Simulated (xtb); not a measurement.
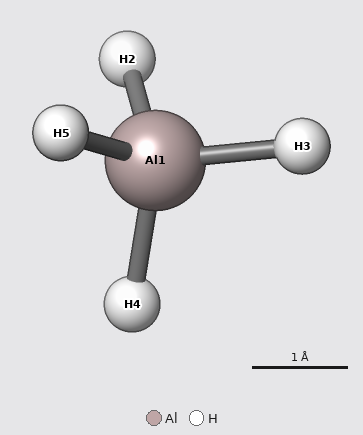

Figure 1. The input geometry (ball-and-stick view, seen at a tilt; atoms are numbered from 1 in the order of the input). Sticks mark near contacts.

# Geometry relaxation of AlH4 (charge −1) (part 1 of 3)

- system: AlH4, charge −1, SMILES [H][Al-]([H])([H])[H]
- method: GFN2-xTB (xtb 6.7.1)

The geometry comes from this level: GFN2-xTB.

## Input (struc.xyz)
```
5
[AlH4]-
Al    -0.00145    -0.00108    -0.00001
H      0.01286    -0.01932     1.62707
H      1.53004     0.01300    -0.55288
H     -0.77391     1.33412    -0.52014
H     -0.76754    -1.32672    -0.55405
```

## File .CHRG
```
-1
```

## File .UHF
```
0
```

Run on 1 thread of Intel Xeon (Sapphire Rapids), 192 GiB of memory available, shared host.

Command:
```bash
xtb --ohess vtight -P 1 -- struc.xyz > struc.out 2> xtb.err
```

## Log
```
* xtb version 6.7.1
   ID    Z sym.   atoms
    1   13 Al     1
    2    1 H      2-5

           -------------------------------------------------
          |                Calculation Setup                |
           -------------------------------------------------

          program call               : xtb --ohess vtight -P 1 -- struc.xyz
          coordinate file            : struc.xyz
          omp threads                :                     1

           -------------------------------------------------
          |                 G F N 2 - x T B                 |
           -------------------------------------------------

      * Hamiltonian:
        H0-scaling (s, p, d)           1.850000    2.230000    2.230000
        zeta-weighting                 0.500000
      * Dispersion:
        s8                             2.700000
        a1                             0.520000
        a2                             5.000000
        s9                             5.000000
      * Repulsion:
        kExp                           1.500000    1.000000
        rExp                           1.000000
      * Coulomb:
        alpha                          2.000000
        third order                    shell-resolved
        anisotropic                    true
        a3                             3.000000
        a5                             4.000000
        cn-shift                       1.200000
        cn-exp                         4.000000
        max-rad                        5.000000

          ...................................................
          :                      SETUP                      :
          :.................................................:
          :  # basis functions                  14          :
          :  # atomic orbitals                  13          :
          :  # shells                            7          :
          :  # electrons                         8          :
          :  max. iterations                   250          :
          :  Hamiltonian                  GFN2-xTB          :
          :  restarted?                      false          :
          :  GBSA solvation                  false          :
          :  PC potential                    false          :
          :  electronic temp.          300.0000000     K    :
          :  accuracy                    1.0000000          :
          :  -> integral cutoff          0.2500000E+02      :
          :  -> integral neglect         0.1000000E-07      :
          :  -> SCF convergence          0.1000000E-05 Eh   :
          :  -> wf. convergence          0.1000000E-03 e    :
          :  Broyden damping             0.4000000          :
          :  net charge                         -1          :
          :  unpaired electrons                  0          :
          ...................................................

 iter      E             dE          RMSdq      gap      omega  full diag
   1     -3.2805438 -0.328054E+01  0.785E+00    7.73       0.0  T
   2     -3.3356694 -0.551256E-01  0.410E+00    6.95       1.0  T
   3     -3.3519411 -0.162717E-01  0.167E+00    6.64       1.0  T
   4     -3.3529350 -0.993860E-03  0.135E+00    7.07       1.0  T
   5     -3.3544755 -0.154052E-02  0.950E-01    6.81       1.0  T
   6     -3.3575526 -0.307707E-02  0.206E-01    6.94       1.0  T
   7     -3.3576540 -0.101428E-03  0.103E-01    6.92       1.0  T
   8     -3.3576852 -0.311830E-04  0.389E-02    6.91       1.2  T
   9     -3.3576902 -0.499638E-05  0.723E-03    6.91       6.2  T
  10     -3.3576903 -0.179200E-06  0.653E-04    6.91      68.5  T
  11     -3.3576903 -0.135910E-08  0.546E-05    6.91     819.8  T

   *** convergence criteria satisfied after 11 iterations ***

         #    Occupation            Energy/Eh            Energy/eV
      -------------------------------------------------------------
         1        2.0000           -0.2906875              -7.9100
         2        2.0000           -0.1955162              -5.3203
         3        2.0000           -0.1953581              -5.3160
         4        2.0000           -0.1952386              -5.3127 (HOMO)
         5                          0.0587073               1.5975 (LUMO)
         6                          0.0589329               1.6036
         7                          0.0592411               1.6120
         8                          0.1058447               2.8802
         9                          0.1058501               2.8803
       ...                                ...                  ...
        13                          1.0311358              28.0586
      -------------------------------------------------------------
                  HL-Gap            0.2539460 Eh            6.9102 eV
             Fermi-level           -0.0682656 Eh           -1.8576 eV

 SCC (total)                   0 d,  0 h,  0 min,  0.003 sec
 SCC setup                      ...        0 min,  0.000 sec (  3.353%)
 Dispersion                     ...        0 min,  0.000 sec (  1.265%)
 classical contributions        ...        0 min,  0.000 sec (  0.580%)
 integral evaluation            ...        0 min,  0.000 sec ( 16.879%)
 iterations                     ...        0 min,  0.001 sec ( 57.568%)
 molecular gradient             ...        0 min,  0.000 sec ( 16.094%)
 printout                       ...        0 min,  0.000 sec (  3.800%)

         :::::::::::::::::::::::::::::::::::::::::::::::::::::
         ::                     SUMMARY                     ::
         :::::::::::::::::::::::::::::::::::::::::::::::::::::
         :: total energy              -3.343696862290 Eh    ::
         :: gradient norm              0.000460448268 Eh/a0 ::
         :: HOMO-LUMO gap              6.910221656098 eV    ::
         ::.................................................::
         :: SCC energy                -3.357690251673 Eh    ::
         :: -> isotropic ES            0.142206285181 Eh    ::
         :: -> anisotropic ES          0.007058469004 Eh    ::
         :: -> anisotropic XC          0.001194290346 Eh    ::
         :: -> dispersion             -0.004424244886 Eh    ::
         :: repulsion energy           0.013993389383 Eh    ::
         :: add. restraining           0.000000000000 Eh    ::
         :: total charge              -1.000000000000 e     ::
         :::::::::::::::::::::::::::::::::::::::::::::::::::::

      -----------------------------------------------------------
     |                   =====================                   |
     |                        A N C O P T                        |
     |                   =====================                   |
     |               Approximate Normal Coordinate               |
     |                Rational Function Optimizer                |
      -----------------------------------------------------------
      -----------------------------------------------------------
     |                   =====================                   |
     |                        A N C O P T                        |
     |                   =====================                   |
     |               Approximate Normal Coordinate               |
     |                Rational Function Optimizer                |
      -----------------------------------------------------------

          ...................................................
          :                      SETUP                      :
          :.................................................:
          :   optimization level         verytight          :
          :   max. optcycles                   200          :
          :   ANC micro-cycles                  20          :
          :   degrees of freedom                 9          :
          :.................................................:
          :   RF solver                   davidson          :
          :   write xtbopt.log                true          :
          :   linear?                        false          :
          :   energy convergence         0.1000000E-06 Eh   :
          :   grad. convergence          0.2000000E-03 Eh/α :
          :   maxmium RF displ.          1.0000000          :
          :   Hlow (freq-cutoff)         0.1000000E-01      :
          :   Hmax (freq-cutoff)         5.0000000          :
          :   S6 in model hess.         20.0000000          :
          ...................................................

generating ANC from exact Hessian ...
Using Lindh-Hessian (1995)
 Shifting diagonal of input Hessian by    6.1307608201974454E-003
 Lowest  eigenvalues of input Hessian
    0.000000    0.000000    0.000000    0.000000    0.000000    0.000000
    0.010000    0.010002    0.011728    0.011735    0.011753    0.126933
    0.288611    0.289424    0.289856
 Highest eigenvalues
    0.011735    0.011753    0.126933    0.288611    0.289424    0.289856

........................................................................
.............................. CYCLE    1 ..............................
........................................................................

 iter      E             dE          RMSdq      gap      omega  full diag
   1     -3.3576903 -0.335769E+01  0.299E-06    6.91       0.0  T
   2     -3.3576903 -0.168754E-13  0.128E-06    6.91   35065.3  T
   3     -3.3576903 -0.133227E-14  0.620E-07    6.91   72176.3  T
     SCC iter.                  ...        0 min,  0.001 sec
     gradient                   ...        0 min,  0.000 sec
 * total energy  :    -3.3436969 Eh     change       -0.1022737E-10 Eh
   gradient norm :     0.0004604 Eh/α   predicted     0.0000000E+00 (-100.00%)
   displ. norm   :     0.0451920 α      lambda       -0.1097176E-04
   maximum displ.:     0.0390539 α      in ANC's #5, #3, #4, ...

........................................................................
.............................. CYCLE    2 ..............................
........................................................................

 iter      E             dE          RMSdq      gap      omega  full diag
   1     -3.3576478 -0.335765E+01  0.420E-01    6.89       0.0  T
   2     -3.3576697 -0.219158E-04  0.295E-01    6.86       1.0  T
   3     -3.3576701 -0.425386E-06  0.116E-01    6.85       1.0  T
   4     -3.3576703 -0.123314E-06  0.451E-03    6.85       9.9  T
   5     -3.3576703 -0.145576E-08  0.383E-04    6.85     116.6  T
   6     -3.3576703 -0.626521E-11  0.725E-05    6.85     616.4  T
     SCC iter.                  ...        0 min,  0.001 sec
     gradient                   ...        0 min,  0.000 sec
 * total energy  :    -3.3436621 Eh     change        0.3474748E-04 Eh
   gradient norm :     0.0023648 Eh/α   predicted    -0.5492191E-05 (-115.81%)
   displ. norm   :     0.0251916 α      lambda       -0.4814764E-04
   maximum displ.:     0.0216036 α      in ANC's #5, #3, #4, ...

........................................................................
.............................. CYCLE    3 ..............................
........................................................................

 iter      E             dE          RMSdq      gap      omega  full diag
   1     -3.3577040 -0.335770E+01  0.233E-01    6.88       0.0  T
   2     -3.3577109 -0.688635E-05  0.163E-01    6.90       1.0  T
   3     -3.3577110 -0.131935E-06  0.654E-02    6.90       1.0  T
   4     -3.3577111 -0.373511E-07  0.245E-03    6.90      18.3  T
   5     -3.3577111 -0.436535E-09  0.216E-04    6.90     207.4  T
   6     -3.3577111 -0.163869E-11  0.392E-05    6.90    1141.5  T
     SCC iter.                  ...        0 min,  0.001 sec
     gradient                   ...        0 min,  0.000 sec
 * total energy  :    -3.3436942 Eh     change       -0.3212008E-04 Eh
   gradient norm :     0.0007931 Eh/α   predicted    -0.2408894E-04 ( -25.00%)
   displ. norm   :     0.0192240 α      lambda       -0.8116647E-05
   maximum displ.:     0.0168101 α      in ANC's #5, #3, #2, ...

........................................................................
.............................. CYCLE    4 ..............................
........................................................................

 iter      E             dE          RMSdq      gap      omega  full diag
   1     -3.3577117 -0.335771E+01  0.181E-01    6.92       0.0  T
   2     -3.3577156 -0.390089E-05  0.127E-01    6.92       1.0  T
   3     -3.3577156 -0.746515E-07  0.484E-02    6.91       1.0  T
   4     -3.3577157 -0.227176E-07  0.187E-03    6.91      24.0  T
   5     -3.3577157 -0.243874E-09  0.159E-04    6.91     281.0  T
   6     -3.3577157 -0.868194E-12  0.287E-05    6.91    1557.0  T
     SCC iter.                  ...        0 min,  0.001 sec
     gradient                   ...        0 min,  0.000 sec
 * total energy  :    -3.3436972 Eh     change       -0.2968818E-05 Eh
   gradient norm :     0.0004038 Eh/α   predicted    -0.4058330E-05 (  36.70%)
   displ. norm   :     0.0082559 α      lambda       -0.1531335E-05
   maximum displ.:     0.0075560 α      in ANC's #5, #2, #3, ...

........................................................................
.............................. CYCLE    5 ..............................
........................................................................

 iter      E             dE          RMSdq      gap      omega  full diag
   1     -3.3577161 -0.335772E+01  0.750E-02    6.92       0.0  T
   2     -3.3577167 -0.634869E-06  0.515E-02    6.92       1.0  T
   3     -3.3577167 -0.132860E-07  0.189E-02    6.92       2.4  T
   4     -3.3577167 -0.394226E-08  0.783E-04    6.92      57.1  T
   5     -3.3577167 -0.425855E-10  0.247E-05    6.92    1811.2  T
     SCC iter.                  ...        0 min,  0.000 sec
     gradient                   ...        0 min,  0.000 sec
 * total energy  :    -3.3436979 Eh     change       -0.7298083E-06 Eh
   gradient norm :     0.0002288 Eh/α   predicted    -0.7649271E-06 (   4.81%)
   displ. norm   :     0.0140809 α      lambda       -0.1558186E-05
   maximum displ.:     0.0137665 α      in ANC's #3, #4, #2, ...

........................................................................
.............................. CYCLE    6 ..............................
........................................................................

 iter      E             dE          RMSdq      gap      omega  full diag
   1     -3.3577113 -0.335771E+01  0.141E-01    6.92       0.0  T
   2     -3.3577134 -0.214110E-05  0.100E-01    6.91       1.0  T
   3     -3.3577135 -0.391236E-07  0.361E-02    6.91       1.2  T
   4     -3.3577135 -0.136093E-07  0.138E-03    6.91      32.5  T
   5     -3.3577135 -0.135138E-09  0.892E-05    6.91     501.4  T
   6     -3.3577135 -0.206057E-12  0.220E-05    6.91    2028.5  T
     SCC iter.                  ...        0 min,  0.000 sec
     gradient                   ...        0 min,  0.000 sec
 * total energy  :    -3.3436953 Eh     change        0.2677007E-05 Eh
   gradient norm :     0.0006832 Eh/α   predicted    -0.7809053E-06 (-129.17%)
   displ. norm   :     0.0113189 α      lambda       -0.4049339E-05
   maximum displ.:     0.0105661 α      in ANC's #3, #2, #4, ...

........................................................................
.............................. CYCLE    7 ..............................
........................................................................

 iter      E             dE          RMSdq      gap      omega  full diag
   1     -3.3577157 -0.335772E+01  0.118E-01    6.92       0.0  T
   2     -3.3577169 -0.127240E-05  0.838E-02    6.92       1.0  T
   3     -3.3577170 -0.233917E-07  0.265E-02    6.92       1.7  T
   4     -3.3577170 -0.980243E-08  0.112E-03    6.92      40.0  T
   5     -3.3577170 -0.843867E-10  0.459E-05    6.92     973.3  T
   6     -3.3577170 -0.421885E-13  0.170E-05    6.92    2623.7  T
     SCC iter.                  ...        0 min,  0.001 sec
     gradient                   ...        0 min,  0.000 sec
 * total energy  :    -3.3436983 Eh     change       -0.3006277E-05 Eh
   gradient norm :     0.0000234 Eh/α   predicted    -0.2025872E-05 ( -32.61%)
   displ. norm   :     0.0033567 α      lambda       -0.5490372E-07
   maximum displ.:     0.0033067 α      in ANC's #2, #1, #5, ...

........................................................................
.............................. CYCLE    8 ..............................
........................................................................

 iter      E             dE          RMSdq      gap      omega  full diag
   1     -3.3577170 -0.335772E+01  0.338E-02    6.92       0.0  T
   2     -3.3577170 -0.410573E-08  0.221E-02    6.92       2.0  T
   3     -3.3577170 -0.181602E-08  0.509E-04    6.92      87.9  T
   4     -3.3577170 -0.366280E-10  0.240E-04    6.92     186.7  T
     SCC iter.                  ...        0 min,  0.000 sec
     gradient                   ...        0 min,  0.000 sec
 * total energy  :    -3.3436982 Eh     change        0.2051073E-07 Eh
   gradient norm :     0.0000390 Eh/α   predicted    -0.2613096E-07 (-227.40%)
   displ. norm   :     0.0020031 α      lambda       -0.4603936E-07
   maximum displ.:     0.0019591 α      in ANC's #2, #1, #5, ...
```

Cost: the xtb run behind this (5 atoms in its input) needed 0.096 s on one thread of Intel Xeon Platinum 8488C (Sapphire Rapids). The machine was shared, so the time is rough.
